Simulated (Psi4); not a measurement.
**Frequency calculation of CuCl (part 1 of 4)**

- system: CuCl
- method: B3LYP/def2-SVP, RKS, dispersion D3(BJ) (Psi4 1.11)

The geometry was optimised with B3LYP/def2-SVP.

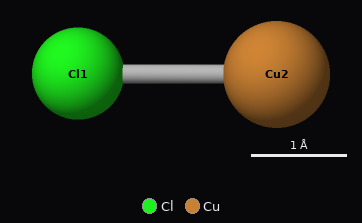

Fig. 1: The input geometry (ball-and-stick view, seen on its broad side; atoms are numbered from 1 in the order of the input). Sticks mark near contacts.

The input (job.in)
```
memory 1600 MB

molecule system {
  0 1
  Cl     0.907347    -0.348426     0.450950
  Cu    -0.873827     0.286793    -0.444929
}

set {
  basis                      def2-SVP
  reference                  rks
  t                          900.0
  rotational_symmetry_number 1
}

e, wfn = frequencies('b3lyp-d3(bj)', return_wfn=True)
print_variables()
```

Run on 1 thread of AMD EPYC (Zen 3), 128 GiB of memory available, shared host.

Launched with:
```bash
psi4 -n 1 job.in job.out
```

Log
```
Psi4 1.11 release

         ----------------------------------------------------------
                                   FINDIF
         ----------------------------------------------------------

  Using finite-differences of gradients to determine vibrational frequencies and
  normal modes. Resulting frequencies are only valid at stationary points.
    Generating geometries for use with 3-point formula.
    Displacement size will be 5.00e-03.
    Number of atoms is 2.
    Number of irreps is 4.
    Number of SALCs is 3.
    Translations projected? 1. Rotations projected? 0.
    Index of SALCs per irrep:
      1 :  0
      2 :
      3 :  1
      4 :  2
    Number of SALCs per irrep:
      Irrep 1: 1
      Irrep 2: 0
      Irrep 3: 1
      Irrep 4: 1
    Number of geometries (including reference) is 5.
    Number of displacements per irrep:
      Irrep 1: 2
      Irrep 2: 0
      Irrep 3: 1
      Irrep 4: 1
 5 displacements needed ...

  //>>>>>>>>>>>>>>>>>>>>>>>>>>>>>>>>>>>//
  //    FiniteDifference Computations  //
  //<<<<<<<<<<<<<<<<<<<<<<<<<<<<<<<<<<<//

    -----------------------------------------------------------------------
                               Psi4 1.11 release

    h
    h
    h

    -----------------------------------------------------------------------

    Memory:     1.5 GiB
    Threads:    1
                ecpint, einsums, f̶o̶r̶t̶e̶, gauxc, gcp, g̶d̶m̶a̶, geometric, g̶p̶u̶_̶d̶f̶c̶c̶,
                i̶n̶t̶e̶g̶r̶a̶t̶o̶r̶x̶x̶, i̶p̶i̶, libefp, m̶d̶i̶, m̶p̶2̶d̶, m̶r̶c̶c̶, ooo,
                o̶p̶e̶n̶f̶e̶r̶m̶i̶o̶n̶p̶s̶i̶4̶, pcmsolver, p̶s̶i̶4̶f̶o̶c̶k̶c̶i̶, p̶s̶i̶x̶a̶s̶,
                p̶y̶e̶i̶n̶s̶u̶m̶s̶, r̶e̶s̶p̶, s̶i̶m̶i̶n̶t̶, s̶n̶s̶m̶p̶2̶,
                v̶2̶r̶d̶m̶_̶c̶a̶s̶s̶c̶f̶

gradient() will perform analytic gradient computation.

   => Loading Basis Set <=

    Name: DEF2-SVP
    Role: ORBITAL
    Keyword: BASIS

   => B3LYP-D3(BJ): Empirical Dispersion <=

        s6 =       1.000000
        s8 =       1.988900
        a1 =       0.398100
        a2 =       4.421100

         ---------------------------------------------------------
                                   SCF
                              RKS Reference
                        1 Threads,   1525 MiB Core
         ---------------------------------------------------------

  ==> Geometry <==

    Molecular point group: c2v
    Full point group: C_inf_v

    Geometry (in Bohr), charge = 0, multiplicity = 1:

       Center              X                  Y                   Z               Mass
    ------------   -----------------  -----------------  -----------------  -----------------
         CL           0.000000000000     0.000000000000     2.541849111790    34.968852682000
         CU           0.000000000000     0.000000000000    -1.412460119728    62.929597720000

  Running in c2v symmetry.

  Rotational constants: A = ************  B =      0.17127  C =      0.17127 [cm^-1]
  Rotational constants: A = ************  B =   5134.67731  C =   5134.67731 [MHz]
  Nuclear repulsion =  124.674114019852141

  Charge       = 0
  Multiplicity = 1
  Electrons    = 46
  Nalpha       = 23
  Nbeta        = 23

  ==> Algorithm <==

  SCF Algorithm Type is DF.
  DIIS enabled.
  MOM disabled.
  Fractional occupation disabled.
  Guess Type is SAD.
  Energy threshold   = 1.00e-08
  Density threshold  = 1.00e-08
  Integral threshold = 1.00e-12

  ==> Primary Basis <==

  Basis Set: DEF2-SVP
    Blend: DEF2-SVP
    Number of shells: 19
    Number of basis functions: 49
    Number of Cartesian functions: 55
    Spherical Harmonics?: true
    Max angular momentum: 3

  ==> DFT Potential <==

   => LibXC <=

    Version 7.1.2

   => Composite Functional: B3LYP-D3BJ2B <=

    B3LYP-d3bj2b Hyb-GGA Exchange-Correlation Functional

    Deriv               =              1
    GGA                 =           TRUE
    Meta                =          FALSE

    Exchange Hybrid     =           TRUE
    MP2 Hybrid          =          FALSE

   => Exchange Functionals <=

    0.0800   Slater exchange
    0.7200         Becke 88

   => Exact (HF) Exchange <=

    0.2000               HF

   => Correlation Functionals <=

    0.1900   Vosko, Wilk & Nusair (VWN5_RPA)
    0.8100   Lee, Yang & Parr

   => LibXC Density Thresholds  <==

    XC_HYB_GGA_XC_B3LYP:  1.00E-15

   => Molecular Quadrature <=

    Radial Scheme          =       TREUTLER
    Pruning Scheme         =           NONE
    Nuclear Scheme         =       TREUTLER

    Blocking Scheme        =         OCTREE
    BS radius alpha        =              1
    Pruning alpha          =              1
    Radial Points          =             75
    Spherical Points       =            302
    Total Points           =          43559
    Total Blocks           =            424
    Max Points             =            256
    Max Functions          =             48
    Weights Tolerance      =       1.00E-15

   => Loading Basis Set <=

    Name: (DEF2-SVP AUX)
    Role: JKFIT
    Keyword: DF_BASIS_SCF

  ==> Integral Setup <==

  DFHelper Memory: AOs need 0.009 GiB; user supplied 1.073 GiB.
  SCF_SUBTYPE=INCORE selected. In-core MEM_DF algorithm will be used.
  Using in-core AOs.

  ==> MemDFJK: Density-Fitted J/K Matrices <==

    J tasked:                   Yes
    K tasked:                   Yes
    wK tasked:                   No
    Memory [MiB]:              1098
    Algorithm:                 Core
    Schwarz Cutoff:           1E-12
    Mask sparsity (%):       2.5823
    Fitting Condition:        1E-10

   => Auxiliary Basis Set <=

  Basis Set: (DEF2-SVP AUX)
    Blend: DEF2-UNIVERSAL-JKFIT
    Number of shells: 96
    Number of basis functions: 392
    Number of Cartesian functions: 532
    Spherical Harmonics?: true
    Max angular momentum: 6

  Cached 100.0% of DFT collocation blocks in 0.044 [GiB].

  Minimum eigenvalue in the overlap matrix is 3.8845931624E-02.
  Reciprocal condition number of the overlap matrix is 1.3403635069E-02.
    Using symmetric orthogonalization.

  ==> Pre-Iterations <==

  SCF Guess: Superposition of Atomic Densities via on-the-fly atomic UHF (no occupation information).

   -------------------------
    Irrep   Nso     Nmo
   -------------------------
     A1        23      23
     A2         4       4
     B1        11      11
     B2        11      11
   -------------------------
    Total      49      49
   -------------------------

  ==> Iterations <==

                           Total Energy        Delta E     RMS |[F,P]|

   @DF-RKS iter SAD: -2097.69545987726860   -2.09770e+03   0.00000e+00
    Occupation by irrep:
             A1    A2    B1    B2
    DOCC [    13,    0,    5,    5 ]
    NA   [    13,    0,    5,    5 ]
    NB   [    13,    0,    5,    5 ]

   @DF-RKS iter   1: -2098.24750728307663   -5.52047e-01   7.51814e-02 DIIS/ADIIS
    Occupation by irrep:
             A1    A2    B1    B2
    DOCC [    12,    1,    5,    5 ]
    NA   [    12,    1,    5,    5 ]
    NB   [    12,    1,    5,    5 ]

   @DF-RKS iter   2: -2073.39216901513419    2.48553e+01   9.01962e-02 DIIS/ADIIS
   @DF-RKS iter   3: -2100.35862653858112   -2.69665e+01   1.79695e-02 DIIS/ADIIS
   @DF-RKS iter   4: -2100.42197511192308   -6.33486e-02   1.76951e-03 DIIS/ADIIS
   @DF-RKS iter   5: -2100.41895285370174    3.02226e-03   4.58851e-03 DIIS/ADIIS
   @DF-RKS iter   6: -2100.42340703800210   -4.45418e-03   8.27563e-04 DIIS/ADIIS
   @DF-RKS iter   7: -2100.42356113710548   -1.54099e-04   1.78346e-04 DIIS/ADIIS
   @DF-RKS iter   8: -2100.42357907925543   -1.79421e-05   5.53607e-05 DIIS
   @DF-RKS iter   9: -2100.42357977526399   -6.96009e-07   1.27462e-05 DIIS
   @DF-RKS iter  10: -2100.42357981379200   -3.85280e-08   1.98448e-06 DIIS
   @DF-RKS iter  11: -2100.42357981470923   -9.17225e-10   6.99060e-08 DIIS
   @DF-RKS iter  12: -2100.42357981471196   -2.72848e-12   2.99529e-08 DIIS
   @DF-RKS iter  13: -2100.42357981471241   -4.54747e-13   9.02164e-10 DIIS
  Energy and wave function converged.

  ==> Post-Iterations <==

   Electrons on quadrature grid:
      Ntotal   =   45.9999925067 ; deviation = -7.493e-06

    Orbital Energies [Eh]
    ---------------------

    Doubly Occupied:

       1A1  -323.024770     2A1  -101.430506     3A1   -38.827674
       4A1   -34.045997     1B2   -34.044874     1B1   -34.044874
       5A1    -9.383842     6A1    -7.150455     2B2    -7.144288
       2B1    -7.144288     7A1    -4.292018     8A1    -2.793149
       3B1    -2.784069     3B2    -2.784069     9A1    -0.734660
      10A1    -0.335236     4B2    -0.302240     4B1    -0.302240
       1A2    -0.274304    11A1    -0.274300    12A1    -0.251266
       5B2    -0.241342     5B1    -0.241342

    Virtual:

      13A1    -0.104451    14A1     0.067262     6B2     0.085955
       6B1     0.085955    15A1     0.233031    16A1     0.593511
      17A1     0.766810     7B2     0.770000     7B1     0.770000
      18A1     0.840818     2A2     0.840826     8B2     0.928335
       8B1     0.928335     3A2     1.038581    19A1     1.038582
      20A1     1.128681     9B2     1.206592     9B1     1.206592
      21A1     1.609783    10B1     5.780234    10B2     5.780234
      22A1     5.783791     4A2     5.783827    23A1     5.790131
      11B2     5.790568    11B1     5.790568

    Final Occupation by Irrep:
             A1    A2    B1    B2
    DOCC [    12,    1,    5,    5 ]
    NA   [    12,    1,    5,    5 ]
    NB   [    12,    1,    5,    5 ]

  @DF-RKS Final Energy: -2100.42357981471241

   => Energetics <=

    Nuclear Repulsion Energy =            124.6741140198521407
    One-Electron Energy =               -3172.1878881186712533
    Two-Electron Energy =                1024.0261598499580487
    DFT Exchange-Correlation Energy =     -76.9338299076605097
    Empirical Dispersion Energy =          -0.0021356581904738
    VV10 Nonlocal Energy =                  0.0000000000000000
    Total Energy =                      -2100.4235798147124115

Computation Completed

Properties will be evaluated at   0.000000,   0.000000,   0.000000 [a0]

Properties computed using the SCF density matrix

 Multipole Moments:

 ------------------------------------------------------------------------------------
     Multipole            Electronic (a.u.)      Nuclear  (a.u.)        Total (a.u.)
 ------------------------------------------------------------------------------------

 L = 1.  Multiply by 2.5417464519 to convert [e a0] to [Debye]
 Dipole X            :          0.0000000            0.0000000            0.0000000
 Dipole Y            :          0.0000000            0.0000000            0.0000000
 Dipole Z            :         -4.2125776            2.2500914           -1.9624862
 Magnitude           :                                                    1.9624862

 ------------------------------------------------------------------------------------

	total time  =          2 seconds =       0.03 minutes

         ------------------------------------------------------------
                                   SCF GRAD
         ------------------------------------------------------------

  ==> Geometry <==

    Molecular point group: c2v
    Full point group: C_inf_v

    Geometry (in Bohr), charge = 0, multiplicity = 1:

       Center              X                  Y                   Z               Mass
    ------------   -----------------  -----------------  -----------------  -----------------
         CL           0.000000000000     0.000000000000     2.541849111790    34.968852682000
         CU           0.000000000000     0.000000000000    -1.412460119728    62.929597720000

  Nuclear repulsion =  124.674114019852141

  ==> Basis Set <==

  Basis Set: DEF2-SVP
    Blend: DEF2-SVP
    Number of shells: 19
    Number of basis functions: 49
    Number of Cartesian functions: 55
    Spherical Harmonics?: true
    Max angular momentum: 3

  ==> DFJKGrad: Density-Fitted SCF Gradients <==

    Gradient:                    1
    J tasked:                  Yes
    K tasked:                  Yes
    wK tasked:                  No
    Integrals threads:           1
    Memory [MiB]:             1144
    Schwarz Cutoff:          1E-12
    Fitting Condition:       1E-10

   => Auxiliary Basis Set <=

  Basis Set: (DEF2-SVP AUX)
    Blend: DEF2-UNIVERSAL-JKFIT
    Number of shells: 96
    Number of basis functions: 392
    Number of Cartesian functions: 532
    Spherical Harmonics?: true
    Max angular momentum: 6

   => Molecular Quadrature <=

    Radial Scheme          =       TREUTLER
    Pruning Scheme         =           NONE
    Nuclear Scheme         =       TREUTLER

    Blocking Scheme        =         OCTREE
    BS radius alpha        =              1
    Pruning alpha          =              1
    Radial Points          =             75
    Spherical Points       =            302
    Total Points           =          43559
    Total Blocks           =            424
    Max Points             =            256
    Max Functions          =             48
    Weights Tolerance      =       1.00E-15

  -Total Gradient:
     Atom            X                  Y                   Z
    ------   -----------------  -----------------  -----------------
       1        0.000000000000    -0.000000000000    -0.000096536159
       2        0.000000000000    -0.000000000000     0.000061126159

	total time  =          1 seconds =       0.02 minutes

    Psi4 run time: 0:00:02.85

    -----------------------------------------------------------------------
                               Psi4 1.11 release

    h
    h
    h

    -----------------------------------------------------------------------

    Memory:     1.5 GiB
    Threads:    1
                ecpint, einsums, f̶o̶r̶t̶e̶, gauxc, gcp, g̶d̶m̶a̶, geometric, g̶p̶u̶_̶d̶f̶c̶c̶,
                i̶n̶t̶e̶g̶r̶a̶t̶o̶r̶x̶x̶, i̶p̶i̶, libefp, m̶d̶i̶, m̶p̶2̶d̶, m̶r̶c̶c̶, ooo,
                o̶p̶e̶n̶f̶e̶r̶m̶i̶o̶n̶p̶s̶i̶4̶, pcmsolver, p̶s̶i̶4̶f̶o̶c̶k̶c̶i̶, p̶s̶i̶x̶a̶s̶,
                p̶y̶e̶i̶n̶s̶u̶m̶s̶, r̶e̶s̶p̶, s̶i̶m̶i̶n̶t̶, s̶n̶s̶m̶p̶2̶,
                v̶2̶r̶d̶m̶_̶c̶a̶s̶s̶c̶f̶

gradient() will perform analytic gradient computation.

  ==> Geometry <==

    Molecular point group: c2v
    Full point group: C_inf_v

    Geometry (in Bohr), charge = 0, multiplicity = 1:

       Center              X                  Y                   Z               Mass
    ------------   -----------------  -----------------  -----------------  -----------------
         CL           0.000000000000     0.000000000000     2.541171206720    34.968852682000
         CU           0.000000000000     0.000000000000    -1.412083419998    62.929597720000

  Running in c2v symmetry.

  Rotational constants: A = ************  B =      0.17137  C =      0.17137 [cm^-1]
  Rotational constants: A = ************  B =   5137.41721  C =   5137.41721 [MHz]
  Nuclear repulsion =  124.707373177554558

  Charge       = 0
  Multiplicity = 1
  Electrons    = 46
  Nalpha       = 23
  Nbeta        = 23

   => Auxiliary Basis Set <=

  Basis Set: (DEF2-SVP AUX)
    Blend: DEF2-UNIVERSAL-JKFIT
    Number of shells: 96
    Number of basis functions: 392
    Number of Cartesian functions: 532
    Spherical Harmonics?: true
    Max angular momentum: 6

  Cached 100.0% of DFT collocation blocks in 0.044 [GiB].

  Minimum eigenvalue in the overlap matrix is 3.8794611077E-02.
  Reciprocal condition number of the overlap matrix is 1.3384141007E-02.
    Using symmetric orthogonalization.

  ==> Iterations <==

                           Total Energy        Delta E     RMS |[F,P]|

   @DF-RKS iter SAD: -2097.69618980996620   -2.09770e+03   0.00000e+00
    Occupation by irrep:
             A1    A2    B1    B2
    DOCC [    13,    0,    5,    5 ]
    NA   [    13,    0,    5,    5 ]
    NB   [    13,    0,    5,    5 ]

   @DF-RKS iter   1: -2098.24751952609586   -5.51330e-01   7.51825e-02 DIIS/ADIIS
    Occupation by irrep:
             A1    A2    B1    B2
    DOCC [    12,    1,    5,    5 ]
    NA   [    12,    1,    5,    5 ]
    NB   [    12,    1,    5,    5 ]
```

The Psi4 run behind this (2 atoms in its input) took 16 s of wall time on one thread of AMD EPYC 7R43 (Zen 3). The machine was shared, so the time is rough.
